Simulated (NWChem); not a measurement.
# Polarizability calculation, with input and output: GeHF

System: GeHF, SMILES [F][GeH].
Method: S12g/def2-DZVP, RKS, dispersion own D3(0), COSMO solvent dmf (NWChem 7.3.0).

The run did not end well. The geometry comes from this level: PBE0-D4/def2-TZVP.

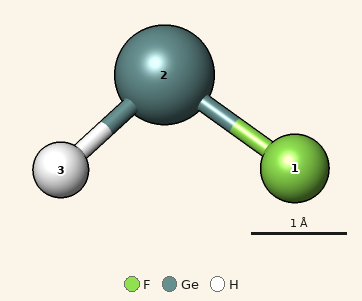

*The structure (ball-and-stick view, seen at a tilt; atoms are numbered from 1 in the order of the input). Sticks mark near contacts.*

Bond lengths as drawn: F–Ge 1.76 Å and Ge–H 1.61 Å.

Input file:
```
start fgeh
title "FGeH"
memory stack 880 mb heap 220 mb global 1100 mb
geometry noautosym nocenter noautoz
  F      0.672100     1.012600     0.469700
  Ge    -0.657900     0.195200    -0.335600
  H     -0.025200    -1.272700    -0.147400
end
basis spherical bse
  F library def2-DZVP
  Ge library def2-DZVP
  H library def2-DZVP
end
cosmo
  dielec 37.219
end
dft
  xc s12g
  mult 1
  grid coarse
  convergence energy 1e-07
  direct
  iterations 100
  mulliken
  print low
end
property
  response 1 0.0428
end
task dft property
```

Launched with:
```bash
nwchem fgeh.nw > fgeh.out
```

Output:
```
Northwest Computational Chemistry Package (NWChem) 7.3.0
             --------------------------------------------------------

           Job information
           ---------------

    nwchem branch   = 7.3.0
    use scalapack   = T
    input           = fgeh.nw
    prefix          = fgeh.
    data base       = ./fgeh.db
    status          = startup
    nproc           =        1

           Memory information
           ------------------

    heap     =     28835838 doubles =      220.0 Mbytes
    stack    =    115343355 doubles =      880.0 Mbytes
    global   =    144179200 doubles =     1100.0 Mbytes (distinct from heap & stack)
    total    =    288358393 doubles =     2200.0 Mbytes
    verify   = yes
    hardfail = no

           Directory information
           ---------------------

  0 permanent = .
  0 scratch   = .

                                NWChem Input Module
                                -------------------

                                       FGeH
                                       ----

 Scaling coordinates for geometry "geometry" by  1.889725989
 (inverse scale =  0.529177249)

                             Geometry "geometry" -> ""
                             -------------------------

 Output coordinates in angstroms (scale by  1.889725989 to convert to a.u.)

  No.       Tag          Charge          X              Y              Z
 ---- ---------------- ---------- -------------- -------------- --------------
    1 F                    9.0000     0.67210000     1.01260000     0.46970000
    2 Ge                  32.0000    -0.65790000     0.19520000    -0.33560000
    3 H                    1.0000    -0.02520000    -1.27270000    -0.14740000

      Atomic Mass
      -----------

      F                 18.998400
      Ge                73.921900
      H                  1.007825

 Effective nuclear repulsion energy (a.u.)      99.2126475437

            Nuclear Dipole moment (a.u.)
            ----------------------------
        X                 Y               Z
 ---------------- ---------------- ----------------
   -28.4008808550    26.6207589737   -12.5842522758

            XYZ format geometry
            -------------------
     3
 geometry
 F                     0.67210000     1.01260000     0.46970000
 Ge                   -0.65790000     0.19520000    -0.33560000
 H                    -0.02520000    -1.27270000    -0.14740000

 ==============================================================================
                                internuclear distances
 ------------------------------------------------------------------------------
       center one      |      center two      | atomic units |  angstroms
 ------------------------------------------------------------------------------
    2 Ge               |   1 F                |     3.31944  |     1.75657
    3 H                |   2 Ge               |     3.04150  |     1.60949
 ------------------------------------------------------------------------------
                         number of included internuclear distances:          2
 ==============================================================================

 ==============================================================================
                                 internuclear angles
 ------------------------------------------------------------------------------
        center 1       |       center 2       |       center 3       |  degrees
 ------------------------------------------------------------------------------
    1 F                |   2 Ge               |   3 H                |    94.20
 ------------------------------------------------------------------------------
                            number of included internuclear angles:          1
 ==============================================================================

 Attempting to read a basis set from a  non-existing file:
 [file]
 ------------------------------------------------------------------------
 bas_tag_lib: failed opening basis file                   0
 ------------------------------------------------------------------------
 input error at line   10: at end of line looking for character string
   F library def2-DZVP
 ------------------------------------------------------------------------
  current input line :
    10:   F library def2-DZVP
 ------------------------------------------------------------------------
 ------------------------------------------------------------------------
 There is an error in the specified basis set
 ------------------------------------------------------------------------

0:bas_tag_lib: failed opening basis file:Received an Error in Communication
  Errorcode: -1
```

Outcome:

| quantity | value |
| --- | --- |
| outcome | ended with an error |
| hardware | 1 thread of Intel Xeon @ 2.60GHz (Ice Lake), 24 GiB of memory available, shared host |
| peak memory | 0.072 GiB |

Diagnosis:

Some settings of this run were drawn to be unusual or wrong (basis set to def2-DZVP (from pcseg-1)). The run ended with an error.

Timing: the NWChem run behind this (3 atoms in its input) lasted 0.5 s of wall time on one thread of Intel Xeon at 2.6 GHz (Ice Lake). The machine was shared with other jobs.
